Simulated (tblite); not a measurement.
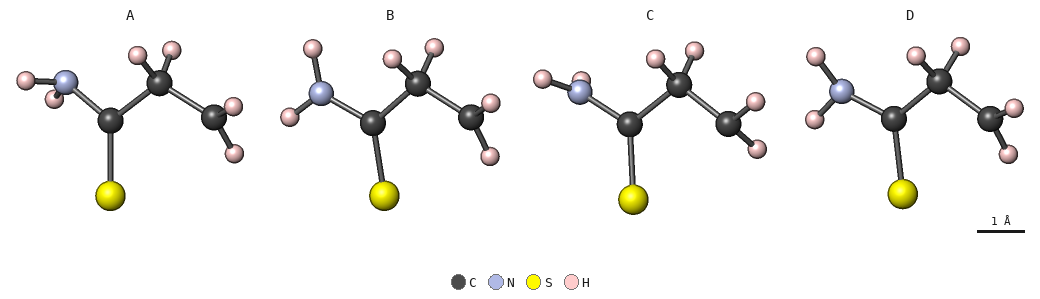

4 geometries from one relaxation of C3H6NS (multiplicity 2), in shuffled order. A ball-and-stick model, seen at a tilt.

Method: tblite, GFN2-xTB geometry optimisation, gas phase. 

Question: Order the frames from highest to lowest energy.

Answer: C, A, D, B. They are steps 0, 17, 26, 56, at +1.174 eV, +0.556 eV, +0.302 eV relative to the last. The largest move after the best rigid fit is that of an H atom, 1.17 Å. Largest moves by element: H 1.17 Å, S 0.64 Å, C 0.15 Å, N 0.08 Å. Near-neighbour distances that change, for instance: C–N 1.418 → 1.346 Å, H–N 1.051 → 1.006 Å, C–H 1.103 → 1.071 Å, H–N 1.031 → 1.006 Å. Among the angles between lasting bonds that change: H–C–H 113.3° → 119.6°, C–C–H 116.3° → 110.0°, C–C–H 114.2° → 119.8°. Groups turn about C–N by about 85°. The energy falls by 1.174 eV in 56 geometry steps.

The GFN2-xTB geometry optimisation behind this (11 atoms in its input) needed 0.19 s (wall time) on one thread of Arm Neoverse V2, with a peak memory of 0.18 GiB. The host was shared with other jobs, which can slow a run.
